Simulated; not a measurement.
## CaBe2AsP (built on the sites of a database entry of CaBe2P2): phonons and vibrational spectra

Aim: the vibrations of CaBe2AsP (built on the sites of a database entry of CaBe2P2), their spectra, and whether the structure is stable.

Calculated with an electronic-structure code; DFT r2SCAN, scalar-relativistic, plane waves, PAW.

The structure was built from a prototype and need not be the compound's stable phase.

## (1) Set-up

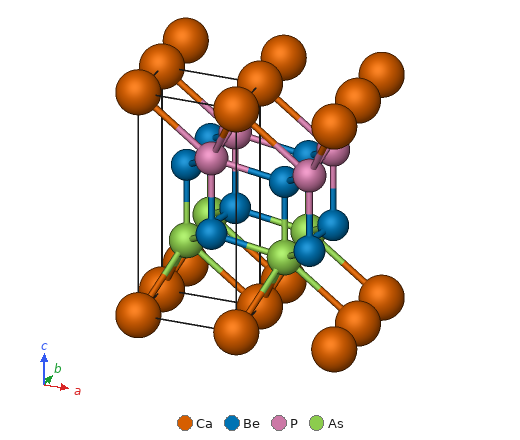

The starting structure, seen slightly off an axis (calcium orange, beryllium blue, phosphorus pink, arsenic green). 2×2×1 cells are drawn. Bonds to atoms that aren't drawn are left out. Some periodic images of atoms are drawn too.

## (2) Relaxation

The cell and atoms are relaxed, since residual forces and stress would shift the frequencies.

File input.yaml:

```yaml
crystal:
  lattice:
    - [3.79255, 0.0, 0.0]
    - [-1.89628, 3.28445, 0.0]
    - [0.0, 0.0, 6.69217]
  atoms:
    - { symbol: Ca, position: [0.0, 0.0, 0.0] }
    - { symbol: Be, position: [0.66666667, 0.33333333, 0.37708886] }
    - { symbol: Be, position: [0.33333333, 0.66666667, 0.62291114] }
    - { symbol: P, position: [0.66666667, 0.33333333, 0.71560902] }
    - { symbol: As, position: [0.33333333, 0.66666667, 0.28439098] }
kpoints:
  mp_grid: { grid: [9, 9, 4] }
hamiltonian:
  xc: r2scan
scf:
  occupations: { method: gaussian, width: 0.02 }
output:
  forces: true
  stress: true
  eigenvalues: true
  write_density: true
  write_potential: true
  elf: true
  volumetric_format: npy
relax:
  adjacent_minimum: "off"
  f_tol: 0.005
  max_steps: 80
  cell: { stress_tol: 0.05 }
```

Run with:

```sh
$ dft run input.yaml --threads 8 --pin off --max-ram 14336MiB --backend cpu --events-out ev --progress --plain --runs-dir out
```

Numbers of over 12 decimals in the logs are rounded to 6 here.

What it wrote:

```text
Engine: dft, aarch64-unknown-linux-gnu
Pseudopotentials: kind: paw
Pseudopotential: Ca, paw, valence charge 10, recommended cutoff 500 eV (meta_gga), Ca.paw
Pseudopotential: Be, paw, valence charge 2, recommended cutoff 500 eV (meta_gga), Be.paw
Pseudopotential: P, paw, valence charge 5, recommended cutoff 500 eV (meta_gga), P.paw
Pseudopotential: As, paw, valence charge 15, recommended cutoff 500 eV (meta_gga), As.paw
Functional definition: r2SCAN
  parameter k0 = 0.174
  parameter k1 = 0.065
  parameter a1 = 4.9479
  exchange = r2scan_x(k0 = k0, k1 = k1, a1 = a1)
  correlation = r2scan_c
Crystal: 5 atoms, lattice volume = 83.361 Å³
Basis set: ecut = 500 eV, 2065 PW (Γ), exchange–correlation on 120×120×200 points (64 copies of the dense FFT grid, shifted against one another)
Bands: 22, of which v1, the nominal top of the filled ones, is band 17 counted from 1 (16 counted from 0)
Symmetry: 6 space group operations
Space group: P3m1 (ITA 156), of the structure as read, at distance tolerance 4.4e-5 Å
k-points: 43 of 324 (time reversal used)
Non-local potential: Ca, projectors of the file, l = 0: 3, l = 1: 2, l = 2: 2
Non-local potential: Be, projectors of the file, l = 0: 2, l = 1: 2, l = 2: 1
Non-local potential: P, projectors of the file, l = 0: 2, l = 1: 2, l = 2: 2
Non-local potential: As, projectors of the file, l = 0: 2, l = 1: 2, l = 2: 3, l = 3: 1
PAW form: soft (Blöchl's): semilocal exchange-correlation on the pseudo side does not see the compensation charge
PAW frozen core: Ca, regenerated for the run's functional (the file was generated under x = pbe(κ = 0.804, μ = 0.219515), c = pbe(β = 0.066725))
PAW frozen core: Be, regenerated for the run's functional (the file was generated under x = pbe(κ = 0.804, μ = 0.219515), c = pbe(β = 0.066725))
PAW frozen core: P, regenerated for the run's functional (the file was generated under x = pbe(κ = 0.804, μ = 0.219515), c = pbe(β = 0.066725))
PAW frozen core: As, regenerated for the run's functional (the file was generated under x = pbe(κ = 0.804, μ = 0.219515), c = pbe(β = 0.066725))
PAW one-centre angular grid: Ca, 302 points (default); XC on 160 Gauss nodes
PAW one-centre angular grid: Be, 302 points (default); XC on 255 of its mesh's 2635 points in the sphere
PAW one-centre angular grid: P, 302 points (default); XC on 160 Gauss nodes
PAW one-centre angular grid: As, 590 points (default); XC on 160 Gauss nodes
Initial density: superposition of atomic densities (neutral atoms: chi_scale 0, normalization atom), corrected by the library's trained network
Initial wavefunctions: pseudopotential atomic-orbital guess
Functional: x = r2scan, c = r2scan; τ floored in thin density (d = 2e-4 eV/Å³)
SCF iter   1: F=—  HF=-7635.957708 eV  |F-HF|=—  |Δ(HF+E_count)|=         —  Δρ=5.66e-3  dr2=4.51e-2  dr2_τ=4.97e-2  ethr=1.77e-3  ⟨swp⟩=9.0  Hψ=5952  notcnv=0
preconditioner: auto → Resta (q_TF=auto, 2.350 Å⁻¹)  ε∞=4.3  [insulator: Δε(μ)=1.015 eV  Ē_g=8.908 eV  σ=0.020 eV  W_gap=1.00  n_scr=22 (ndim 8)  ℏωp=16.3 eV  f_vac=0.001  D(μ)=0.00/eV (n_scr^D=0)  ε∞_Penn≈4.3]
SCF iter   2: F=—  HF=-7636.087068 eV  |F-HF|=—  |Δ(HF+E_count)|=   1.29e-1  Δρ=3.26e-3  dr2=1.42e-2  dr2_τ=1.52e-4  ethr=1.33e-4  ⟨swp⟩=3.1  Hψ=2320  notcnv=0  defer=43
SCF iter   3: F=—  HF=-7636.085041 eV  |F-HF|=—  |Δ(HF+E_count)|=   2.03e-3  Δρ=1.04e-3  dr2=1.09e-3  dr2_τ=5.85e-5  ethr=4.18e-5  ⟨swp⟩=4.3  Hψ=1950  notcnv=0  defer=43
SCF iter   4: F=—  HF=-7636.084912 eV  |F-HF|=—  |Δ(HF+E_count)|=   1.29e-4  Δρ=3.56e-4  dr2=8.46e-5  dr2_τ=8.18e-6  ethr=3.22e-6  ⟨swp⟩=2.0  Hψ=1761  notcnv=0  defer=43
SCF iter   5: F=—  HF=-7636.084937 eV  |F-HF|=—  |Δ(HF+E_count)|=   2.47e-5  Δρ=9.35e-5  dr2=1.01e-5  dr2_τ=2.69e-7  ethr=2.49e-7  ⟨swp⟩=2.6  Hψ=1341  notcnv=0  defer=43
SCF iter   6: F=—  HF=-7636.084940 eV  |F-HF|=—  |Δ(HF+E_count)|=   3.55e-6  Δρ=2.07e-5  dr2=1.05e-6  dr2_τ=2.01e-8  ethr=2.98e-8  ⟨swp⟩=2.0  Hψ=1248  notcnv=0  defer=43
SCF iter   7: F=-7636.084940 eV  HF=-7636.084940 eV  |F-HF|=2.22e-9  |Δ(HF+E_count)|=   1.93e-7  Δρ=7.13e-6  dr2=5.55e-8  dr2_τ=7.44e-10  ethr=2.94e-10  ⟨swp⟩=15.6  Hψ=8427  notcnv=0
SCF 1 converged in 7 iterations: F = -7636.084940 eV  dr2 = 5.55e-8
  greatest PAW one-centre occupation: 0.999 electrons in one spin orbital (limit 2), on the As atom at site 4 (counted from 0), in its partial waves of l = 2
relax step   1: F+E_penalty+E_count = -7636.08494005 eV  Δ(F+E_penalty+E_count) = +0.000e0 eV  max|allowed force component| = 4.253e-1 eV/Å  Δτ_max = 0.0000 Å  P = +0.902 GPa  Ω = 83.361 Å³  (7 SCF iters, dr2 threshold 1.00e-7 eV, accepted)
Crystal: 5 atoms, lattice volume = 83.844 Å³
Basis set: ecut = 500 eV, 2071 PW (Γ), exchange–correlation on 120×120×200 points (64 copies of the dense FFT grid, shifted against one another)
Initial density: handed on by an earlier stage of this run
Initial wavefunctions: those handed on with the density
iter 1 solved again at ethr=1.25e-4 eV; its pass at ethr=3.10e-3 eV (dr2=4.27e-2 eV) is discarded
SCF iter   1: F=—  HF=-7636.029514 eV  |F-HF|=—  |Δ(HF+E_count)|=         —  Δρ=6.37e-3  dr2=4.69e-2  dr2_τ=6.16e-1  ethr=1.25e-4  ⟨swp⟩=1.9  Hψ=6658  notcnv=0
preconditioner: auto → Resta (q_TF=auto, 2.347 Å⁻¹)  ε∞=4.5  [insulator: Δε(μ)=0.790 eV  Ē_g=8.725 eV  σ=0.020 eV  W_gap=1.00  n_scr=22 (ndim 8)  ℏωp=16.2 eV  f_vac=0.001  D(μ)=0.00/eV (n_scr^D=0)  ε∞_Penn≈4.5]
SCF iter   2: F=—  HF=-7636.083134 eV  |F-HF|=—  |Δ(HF+E_count)|=   5.36e-2  Δρ=2.87e-3  dr2=8.48e-3  dr2_τ=8.70e-4  ethr=1.25e-4  ⟨swp⟩=3.1  Hψ=2107  notcnv=0
SCF iter   3: F=—  HF=-7636.081950 eV  |F-HF|=—  |Δ(HF+E_count)|=   1.18e-3  Δρ=8.58e-4  dr2=6.47e-4  dr2_τ=7.44e-5  ethr=2.49e-5  ⟨swp⟩=2.4  Hψ=1652  notcnv=0
SCF iter   4: F=—  HF=-7636.082079 eV  |F-HF|=—  |Δ(HF+E_count)|=   1.29e-4  Δρ=3.25e-4  dr2=8.62e-5  dr2_τ=7.86e-6  ethr=1.90e-6  ⟨swp⟩=2.6  Hψ=1529  notcnv=0
SCF iter   5: F=—  HF=-7636.082119 eV  |F-HF|=—  |Δ(HF+E_count)|=   4.03e-5  Δρ=6.65e-5  dr2=3.64e-6  dr2_τ=2.37e-7  ethr=2.53e-7  ⟨swp⟩=2.6  Hψ=1687  notcnv=0
SCF iter   6: F=—  HF=-7636.082119 eV  |F-HF|=—  |Δ(HF+E_count)|=   4.55e-7  Δρ=2.96e-5  dr2=6.42e-7  dr2_τ=2.61e-8  ethr=1.47e-9  ⟨swp⟩=13.0  Hψ=9137  notcnv=0
SCF iter   7: F=-7636.082119 eV  HF=-7636.082119 eV  |F-HF|=1.29e-8  |Δ(HF+E_count)|=   2.10e-7  Δρ=1.02e-5  dr2=1.08e-7  dr2_τ=4.96e-9  ethr=1.47e-9  ⟨swp⟩=10.6  Hψ=6876  notcnv=0
SCF 2 converged in 7 iterations: F = -7636.082119 eV  dr2 = 1.08e-7
  Residual-converged pass: ⟨swp⟩=1.0  Hψ=1118  notcnv=0  max |occ|·‖R‖ = 7.0e-9 eV (tolerance 1.0e-8 eV)  dr2=1.08e-7  dr2_τ=4.96e-9  dr2_onsite=3.74e-9  max |Δocc| = 1.3e-199
[...]
SCF iter   1: F=—  HF=-7636.064809 eV  |F-HF|=—  |Δ(HF+E_count)|=         —  Δρ=3.50e-3  dr2=1.50e-2  dr2_τ=2.01e-1  ethr=5.04e-5  ⟨swp⟩=2.3  Hψ=6184  notcnv=0
preconditioner: auto → Resta (q_TF=auto, 2.347 Å⁻¹)  ε∞=4.4  [insulator: Δε(μ)=0.956 eV  Ē_g=8.771 eV  σ=0.020 eV  W_gap=1.00  n_scr=22 (ndim 8)  ℏωp=16.2 eV  f_vac=0.000  D(μ)=0.00/eV (n_scr^D=0)  ε∞_Penn≈4.4]
SCF iter   2: F=—  HF=-7636.111584 eV  |F-HF|=—  |Δ(HF+E_count)|=   4.68e-2  Δρ=1.73e-3  dr2=3.56e-3  dr2_τ=2.28e-4  ethr=4.41e-5  ⟨swp⟩=2.8  Hψ=1943  notcnv=0
SCF iter   3: F=—  HF=-7636.110769 eV  |F-HF|=—  |Δ(HF+E_count)|=   8.15e-4  Δρ=4.68e-4  dr2=1.06e-4  dr2_τ=2.88e-5  ethr=1.05e-5  ⟨swp⟩=2.0  Hψ=1635  notcnv=0
SCF iter   4: F=—  HF=-7636.110846 eV  |F-HF|=—  |Δ(HF+E_count)|=   7.73e-5  Δρ=1.79e-4  dr2=2.06e-5  dr2_τ=3.62e-6  ethr=3.11e-7  ⟨swp⟩=2.7  Hψ=1830  notcnv=0
SCF iter   5: F=—  HF=-7636.110857 eV  |F-HF|=—  |Δ(HF+E_count)|=   1.12e-5  Δρ=3.36e-5  dr2=9.57e-7  dr2_τ=6.16e-8  ethr=6.06e-8  ⟨swp⟩=2.0  Hψ=1677  notcnv=0
SCF iter   6: F=—  HF=-7636.110858 eV  |F-HF|=—  |Δ(HF+E_count)|=   4.28e-7  Δρ=1.66e-5  dr2=1.88e-7  dr2_τ=1.48e-8  ethr=2.81e-9  ⟨swp⟩=2.0  Hψ=1634  notcnv=0
SCF iter   7: F=—  HF=-7636.110858 eV  |F-HF|=—  |Δ(HF+E_count)|=   9.78e-8  Δρ=4.50e-6  dr2=1.64e-8  dr2_τ=9.55e-10  ethr=5.52e-10  ⟨swp⟩=2.0  Hψ=1634  notcnv=0
SCF iter   8: F=—  HF=-7636.110858 eV  |F-HF|=—  |Δ(HF+E_count)|=   1.38e-8  Δρ=1.29e-6  dr2=1.49e-9  dr2_τ=1.39e-10  ethr=4.82e-11  ⟨swp⟩=2.0  Hψ=1309  notcnv=0
SCF iter   9: F=—  HF=-7636.110858 eV  |F-HF|=—  |Δ(HF+E_count)|=  7.50e-10  Δρ=3.64e-7  dr2=1.41e-10  dr2_τ=1.88e-11  ethr=4.38e-12  ⟨swp⟩=2.0  Hψ=1390  notcnv=0
SCF iter  10: F=-7636.110858 eV  HF=-7636.110858 eV  |F-HF|=0.00e0  |Δ(HF+E_count)|=  4.64e-11  Δρ=6.21e-8  dr2=2.83e-12  dr2_τ=2.48e-13  ethr=1.00e-12  ⟨swp⟩=7.6  Hψ=5185  notcnv=0
SCF 3 converged in 10 iterations: F = -7636.110858 eV  dr2 = 2.83e-12
relax step   3: F+E_penalty+E_count = -7636.11085769 eV  Δ(F+E_penalty+E_count) = -2.592e-2 eV  max|allowed force component| = 1.293e-1 eV/Å  Δτ_max = 0.0472 Å  P = +0.167 GPa  Ω = 83.925 Å³  energy of the carried Pulay correction = -5.394e-5 eV  (10 SCF iters, accepted)
[...]
relax step   4: F+E_penalty+E_count = -7636.11276662 eV  Δ(F+E_penalty+E_count) = -1.909e-3 eV  max|allowed force component| = 2.372e-2 eV/Å  Δτ_max = 0.0138 Å  P = +0.181 GPa  Ω = 83.887 Å³  energy of the carried Pulay correction = -5.038e-5 eV  (5 SCF iters, dr2 threshold 5.00e-7 eV, accepted)
[...]
relax step   5: F+E_penalty+E_count = -7636.11293029 eV  Δ(F+E_penalty+E_count) = -1.637e-4 eV  max|allowed force component| = 4.635e-3 eV/Å  Δτ_max = 0.0023 Å  P = +0.003 GPa  Ω = 84.069 Å³  energy of the carried Pulay correction = -6.767e-5 eV  (4 SCF iters, dr2 threshold 1.09e-7 eV, accepted)
Initial wavefunctions: pseudopotential atomic-orbital guess (no wavefunctions were taken with the density)
iter 1 solved again at ethr=1.04e-6 eV; its pass at ethr=3.10e-3 eV (dr2=3.54e-4 eV) is discarded
SCF iter   1: F=—  HF=-7636.112996 eV  |F-HF|=—  |Δ(HF+E_count)|=         —  Δρ=1.64e-5  dr2=9.06e-8  dr2_τ=2.55e-8  ethr=1.04e-6  ⟨swp⟩=3.0  Hψ=8294  notcnv=0
eigensolver tolerance schedule: the retry pair's looser diagonalisation over-reported the residual by 3905.07 of it (diagonalisation noise at an unbounded share of the residual, at the tolerance the schedule requests for it); recorded, not acted on — ethr = c·dr2/N_el stays at c = 1.0e-1
preconditioner: auto → Resta (q_TF=auto, 2.346 Å⁻¹)  ε∞=4.4  [insulator: Δε(μ)=0.942 eV  Ē_g=8.762 eV  σ=0.020 eV  W_gap=1.00  n_scr=22 (ndim 8)  ℏωp=16.2 eV  f_vac=0.000  D(μ)=0.00/eV (n_scr^D=0)  ε∞_Penn≈4.4]
SCF iter   2: F=—  HF=-7636.112998 eV  |F-HF|=—  |Δ(HF+E_count)|=   2.21e-6  Δρ=8.98e-6  dr2=3.73e-8  dr2_τ=9.53e-9  ethr=2.66e-10  ⟨swp⟩=3.0  Hψ=1919  notcnv=0
SCF iter   3: F=—  HF=-7636.112998 eV  |F-HF|=—  |Δ(HF+E_count)|=   2.46e-7  Δρ=3.80e-6  dr2=1.15e-8  dr2_τ=1.10e-9  ethr=1.10e-10  ⟨swp⟩=2.0  Hψ=1140  notcnv=0
SCF iter   4: F=—  HF=-7636.112998 eV  |F-HF|=—  |Δ(HF+E_count)|=   3.02e-8  Δρ=7.68e-7  dr2=1.34e-10  dr2_τ=9.38e-11  ethr=3.39e-11  ⟨swp⟩=2.0  Hψ=1280  notcnv=0
SCF iter   5: F=-7636.112998 eV  HF=-7636.112998 eV  |F-HF|=4.55e-12  |Δ(HF+E_count)|=   2.64e-9  Δρ=6.75e-8  dr2=2.72e-12  dr2_τ=4.38e-13  ethr=1.00e-12  ⟨swp⟩=7.7  Hψ=4994  notcnv=0
SCF 6 converged in 5 iterations: F = -7636.112998 eV  dr2 = 2.72e-12
relax step   6: F+E_penalty+E_count = -7636.11299843 eV  Δ(F+E_penalty+E_count) = -6.814e-5 eV  max|allowed force component| = 4.655e-3 eV/Å  Δτ_max = 0.0000 Å  P = +0.003 GPa  Ω = 84.069 Å³  stress off target by 7.70e-3 GPa  SCF on the basis re-selected at this cell (its energy is not comparable with the rows above)  (5 SCF iters)
basis re-selected at this cell: Δ(F+E_penalty+E_count) = -6.814e-5 eV, ΔP = +0.000 GPa vs the last step (what re-selecting the basis moved, of the pressure what is left beyond the Pulay correction that the steps carried, after the strain that the cell walked since its last selection, with what the two solves' SCF thresholds leave and, on support functions, any second-order correction that the steps lacked; it is no m [...]
SCF converged after 5 iterations
Free energy (F): -7636.112998 eV
Harris-Foulkes:  -7636.112998 eV  (|F-HF|=4.55e-12)
Internal energy: -7636.112998 eV  (E = F + TS)
E sigma→0 (E₀):  -7636.112998 eV
Fermi energy:    8.790589 eV
--- Per-component energies (eV) ---
  E_band       = -377.845160
  E_kinetic    = 493.060211
  E_local      = -3003.121854  (includes V_loc(G=0)·N_el)
  E_nonlocal   = -565.418008
  E_hartree    = 1459.363124
  E_xc         = -308.739903
  E_vxc        = -389.673841  (∫ρ·V_xc dr)
  E_paw        = -3409.226813  (= ΣΔE_a)
  E_vpaw       = 148.006015  (= ΣTr[D̂ρ^β])
  E_aug_tail   = -0.000011  (compensation charges beyond the density's cutoff)
  E_vtau       = 20.576044  (kinetic-family band-sum trace: ∫τ·v_τ [+ j·A + Jᵃ·Aᵃ] dr)
  E_ewald      = -2300.236775
  E_core_change = -1.792969  (= ΣΔE_core)
  E_smearing   = -0.000000  (= −TS)
  E_closure    = -0.000000  (closes the sum)
  Σ components = -7636.112998   (vs F -7636.112998, Δ=0.00e0)
--- Forces (eV/Å), atoms counted from 1 ---
  atom   1  Ca    -0.00000000     0.00000000    -0.00030834
  atom   2  Be    -0.00000000     0.00000000     0.00307840
  atom   3  Be     0.00000000    -0.00000000    -0.00185622
  atom   4  P     -0.00000000     0.00000000    -0.00465528
  atom   5  As    -0.00000000     0.00000000     0.00374063
  max |Σ_I F_I| component: 8.02e-7 eV/Å
--- Stress (GPa, compression-positive) ---
        0.007703      -0.000000       0.000000
       -0.000000       0.007703      -0.000000
        0.000000      -0.000000      -0.005024
  P = ⅓ Tr σ = 0.0035 GPa (0.035 kbar)
--- Band table (eV; the first three rows and the last of 43) ---
  k-point 0: bands = [... 13 lower, 6.4366, 7.8554, 8.3197, 8.3197, 10.0007, 11.1620, 11.1620, 11.1905, ... 1 higher]
  k-point 1: bands = [... 13 lower, 6.5482, 6.6699, 8.0003, 8.0003, 10.4581, 11.3002, 11.3002, 11.4517, ... 1 higher]
  k-point 2: bands = [... 13 lower, 6.7050, 6.7050, 7.6757, 7.6757, 10.5816, 11.1900, 11.1900, 11.6722, ... 1 higher]
  k-point 42: bands = [... 13 lower, 3.3451, 4.7029, 5.6923, 5.8514, 10.6787, 10.8200, 13.0063, 13.3114, ... 1 higher]
--- Relaxed structure (5 steps of the walk, 4 accepted, 1 SCFs on fresh bases) ---
  F+E_penalty+E_count = -7636.11299843 eV   max|allowed force component| = 4.655e-3 eV/Å   (the final SCF, on the basis selected at the relaxed cell)
  cell:  # Å, volume = 84.0687 Å³
    - [3.807878, 2.8984158993778494e-6, 0]
    - [-1.903941, 3.297717, 0]
    - [0, 0, 6.694798]
  atoms:
    - { symbol: Ca, position: [0, 0, -0.00579808] }
    - { symbol: Be, position: [0.666667, 0.333333, 0.382349] }
    - { symbol: Be, position: [0.333333, 0.666667, 0.627358] }
    - { symbol: P, position: [0.666667, 0.333333, 0.715717] }
    - { symbol: As, position: [0.333333, 0.666667, 0.280374] }
```

It took 20 s on 8 threads of Arm Neoverse V1, shared host; peak memory 0.71 GiB.

Step by step:

| step | energy less that of the first step (eV) | largest force component (eV/Å) | pressure (GPa) | volume (Å³) |
| --- | --- | --- | --- | --- |
| 1 | 0.0000 | 0.4253 | 0.90 | 83.36 |
| 2 | 0.0028 | 0.6829 | 0.33 | 83.84 |
| 3 | -0.0259 | 0.1293 | 0.17 | 83.92 |
| 4 | -0.0278 | 0.0237 | 0.18 | 83.89 |
| 5 | -0.0280 | 0.0046 | 0.00 | 84.07 |
| 6* | -0.0281 | 0.0047 | 0.00 | 84.07 |

Relaxation steps marked * repeat the geometry before them on a plane-wave basis chosen anew for their cell, so energy and pressure can jump there. Relaxation step 2 was tried and not accepted.

The run keeps the 6 symmetry operations that it works with, so distortions that break them were not tested.

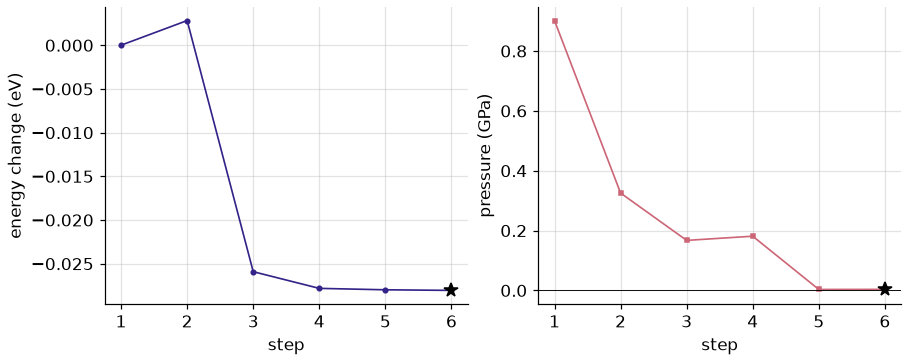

Energy and pressure along the relaxation. Stars mark steps on a basis chosen anew.

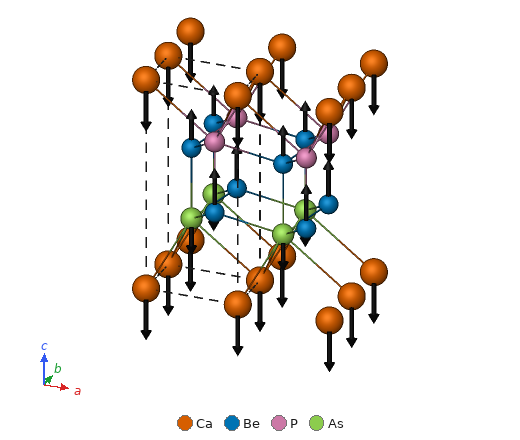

Displacements in the relaxation, exaggerated, measured against the changing cell; the longest in the cell stands for 0.04 Å. Bonds to atoms that aren't drawn are left out. 2×2×1 cells are drawn. Some periodic images of atoms are drawn too.

| conventional cell, symmetrised | before | after | change |
| --- | --- | --- | --- |
| a (Å) | 3.793 | 3.808 | +0.4 % |
| b (Å) | 3.793 | 3.808 | +0.4 % |
| c (Å) | 6.692 | 6.695 | +0.0 % |
| volume (Å³/atom) | 16.67 | 16.81 | +0.8 % |

The atoms that moved most (Å, as changes of fractional coordinates times the final cell):

| atom | dx | dy | dz | length |
| --- | --- | --- | --- | --- |
| Ca1 | 0.000 | 0.000 | -0.039 | 0.039 |
| Be2 | 0.000 | 0.000 | 0.035 | 0.035 |
| Be3 | 0.000 | 0.000 | 0.030 | 0.030 |
| As5 | 0.000 | 0.000 | -0.027 | 0.027 |

The relaxed structure:

```xyz
5
Lattice="3.8079 0.0000 0.0000 -1.9039 3.2977 0.0000 0.0000 0.0000 6.6948" Properties=species:S:1:pos:R:3 pbc="T T T"
Ca    0.0000    0.0000   -0.0388
Be    1.9039    1.0992    2.5598
Be    0.0000    2.1985    4.2000
P     1.9039    1.0992    4.7916
As    0.0000    2.1985    1.8770
```

Numbers from this step:

```yaml
pressure: 0.003461 GPa
gap_on_the_k_mesh: 0.9423 eV
volume_per_atom: 16.81 Å³
direct_gap_on_mesh: 1.681 eV
```

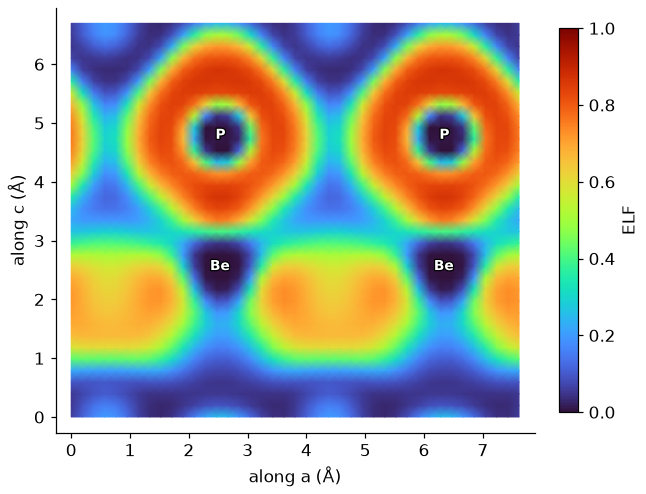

ELF in the ac plane at fractional y = 0.333, with atoms of Be and P within 0.2 Å of it. It is the smooth field of the valence electrons, not physical close to the nuclei.

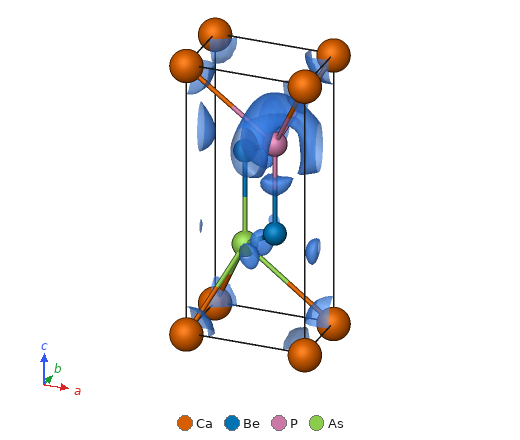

Surface of ELF = 0.83. Bonds to atoms that aren't drawn are left out.

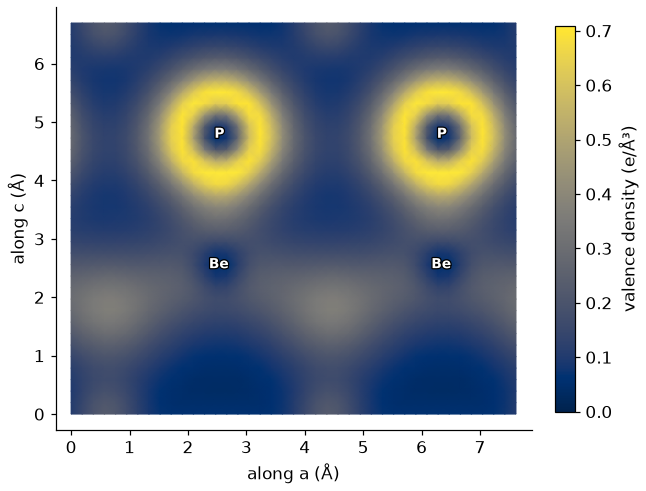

Valence density in the ac plane at fractional y = 0.333, with atoms of Be and P within 0.2 Å of it. It is the smooth field of the valence electrons, not physical close to the nuclei.

(Part 1 of 3 ends here.)

[Logs are printed without paths, hosts, clocks, repeated set-up lines and the standing remarks that a program may print on its own settings, such as how far it seeks lower states.]

[Hosts, paths, dates, database ids (printed as entryN), source tags and the programs' standing remarks are cut or masked in the printed files.]
